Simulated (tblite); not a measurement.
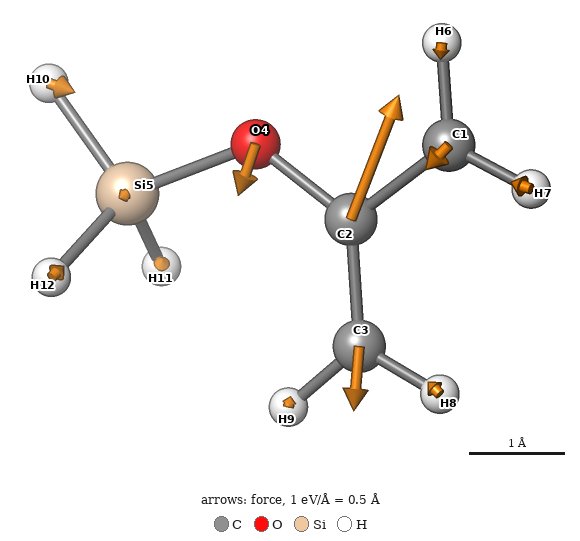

Starting geometry of C₃H₇OSi (multiplicity 2) with the computed forces as orange arrows. Style: ball-and-stick. Shown at a tilt.

Method: tblite 0.8.0, GFN2-xTB geometry optimisation, gas phase. 

Question: What follows when this structure is relaxed?

Answer: It isn't relaxed: the largest force vector, on C2, is 2.89 eV/Å. The final displacements follow the starting forces only in part (cosine between the two patterns 0.33). After 41 geometry steps the energy has fallen by 0.209 eV. The largest move after the best rigid fit is that of H10, 0.28 Å. By element the largest moves are H 0.28 Å, O 0.12 Å, Si 0.06 Å, C 0.05 Å. Among the contacts that change: C1–C2 1.427 → 1.380 Å, C2–C3 1.343 → 1.377 Å, O4–Si5 1.654 → 1.622 Å, Si5–H10 1.483 → 1.454 Å. Among the angles between lasting bonds that change: O4–Si5–H10 109.7° → 99.1°, C2–O4–Si5 126.5° → 134.5°, C3–C2–O4 127.5° → 121.0°. The run took 0.17 s on 1 thread of Arm Neoverse V1, on a shared host.
